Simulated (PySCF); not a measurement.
## Atomic calculation for Sc

Sc, configuration 1s2 2s2 2p6 3s2 3p6 4s2 5s1, multiplicity 2. Computed at this level: unrestricted PBE, aug-cc-pVQZ-DK, spin-free X2C-1e, Gaussian nucleus (PySCF).

## The input
```python
from pyscf import gto, scf, dft, mp, cc
import basis_set_exchange as bse
mol = gto.M(atom="Sc 0 0 0", charge=0, spin=1, symmetry="D2h",
            basis=gto.basis.parse(bse.get_basis("aug-cc-pVQZ-DK", elements=["Sc"], fmt="nwchem")),
            nucmod="G")
mf = dft.UKS(mol, xc="PBE").sfx2c1e()
mf.irrep_nelec = {'Ag': (5, 4), 'B1u': (2, 2), 'B2u': (2, 2), 'B3u': (2, 2)}
mf.kernel()
```

The script is an equivalent of what the driver set up; the driver started from orbitals of its own, so the log can be shorter than this script's would be, and it computed the properties (radii, ⟨L²⟩, response) afterwards. It held the occupations shell by shell, which the script's counts by irreducible representation don't always enforce.

## Log (extracts)
```
damping factor = 0
level_shift factor = 0
DIIS = <class 'pyscf.scf.diis.CDIIS'>
diis_start_cycle = 1
diis_space = 10
diis_damp = 0
SCF conv_tol = 1e-09
SCF conv_tol_grad = None
number electrons alpha = 11  beta = 10
XC functionals = PBE
    J. P. Perdew, K. Burke, and M. Ernzerhof.,  Phys. Rev. Lett. 77, 3865 (1996)
    J. P. Perdew, K. Burke, and M. Ernzerhof.,  Phys. Rev. Lett. 78, 1396 (1997)
    J. P. Perdew, K. Burke, and M. Ernzerhof.,  Phys. Rev. Lett. 77, 3865 (1996)
    J. P. Perdew, K. Burke, and M. Ernzerhof.,  Phys. Rev. Lett. 78, 1396 (1997)
cycle= 1 E= -763.73457994745  delta_E= -0.00629  |g|= 0.0168  |ddm|= 3.37
cycle= 2 E= -763.734723986703  delta_E= -0.000144  |g|= 0.00832  |ddm|= 0.796
cycle= 3 E= -763.734749647058  delta_E= -2.57e-05  |g|= 0.000976  |ddm|= 0.158
cycle= 4 E= -763.734750877007  delta_E= -1.23e-06  |g|= 0.000122  |ddm|= 0.0885
cycle= 5 E= -763.734751007852  delta_E= -1.31e-07  |g|= 9.91e-06  |ddm|= 0.0372
cycle= 6 E= -763.734751008  delta_E= -1.48e-10  |g|= 1.45e-06  |ddm|= 0.0013
converged SCF energy = -763.734751008  <S^2> = 0.75002274  2S+1 = 2.0000227
```

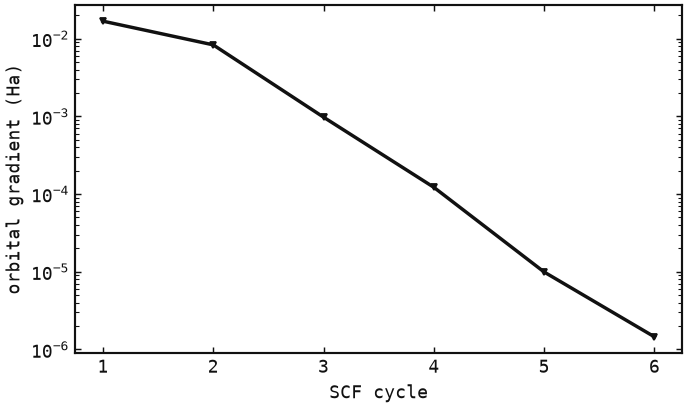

**Figure 1.** Convergence: orbital gradient against the SCF cycle. The residual falls at every step. It goes from 0.017 to 1.5×10⁻⁶ in 6 steps.

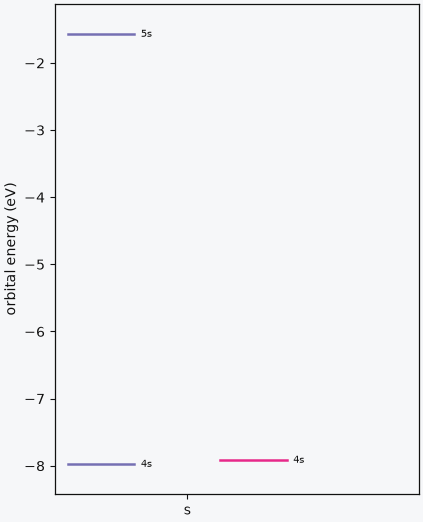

**Figure 2.** Orbital energies of the mean field, from the top down to −7.98 eV, by angular momentum, α spin at the left of each column and β at the right; ×n counts the orbitals under one label. Empty levels that the record names by l alone aren't drawn. The highest filled orbital is 5s α at −1.57 eV, the lowest empty one d α at −10.8 eV.

## Summary

- outcome: converged
- total energy: −763.734751 hartree
- ⟨S²⟩: 0.750
- SCF iterations: 6
- hardware: 1 CPU thread, shared host
- CPU time: 1.8 s (integrals apart)

## Notes

The driver held the occupations shell by shell, and empty d and p levels lie below the filled 5s. The script shown fixes the counts by irreducible representation only, so by itself it can fall to another configuration. This is not the ground configuration of the species.
